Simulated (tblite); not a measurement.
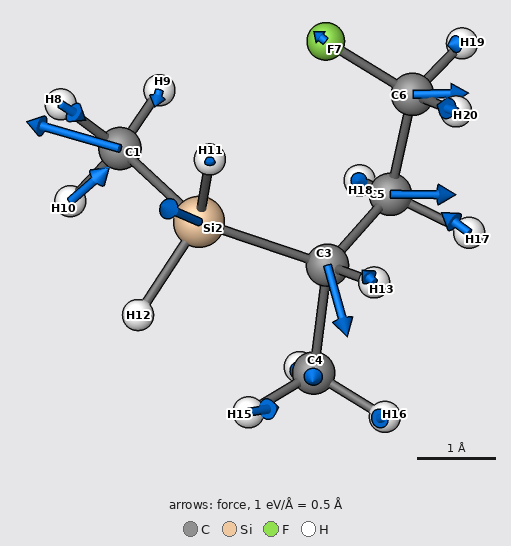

Starting geometry of C₅H₁₃FSi with the computed forces as blue arrows. Style: ball-and-stick. Shown at a tilt.

These are results of GFN2-xTB geometry optimisation, gas phase (tblite), not measurements. 

### Is this structure relaxed? If not, where do the atoms go?

It isn't relaxed: the largest force vector, on a C atom, is 2.81 eV/Å. The final displacements have little in common with the starting forces (cosine between the two patterns 0.23). The largest moves after the best rigid fit, 0.60 Å, are those of H atoms. Largest moves by element: H 0.60 Å, F 0.27 Å, Si 0.19 Å, C 0.13 Å. Some distances before and after: C–Si 1.834 → 1.921 Å, C–Si 1.834 → 1.896 Å, C–H 1.142 → 1.087 Å, C–C 1.481 → 1.530 Å. Bond angles that change, for instance: C–Si–C 117.2° → 110.4°, Si–C–H 117.5° → 111.2°, C–C–H 115.1° → 109.8°. Among other motions, groups turn about C–Si by about 30°, C–C by about 25°. The energy falls by 0.649 eV in 91 geometry steps.

Cost: the GFN2-xTB geometry optimisation behind this (20 atoms in its input) took 0.65 s of wall time on one thread of Arm Neoverse V1, with a peak memory of 0.18 GiB. The host was shared with other jobs, which can slow a run.
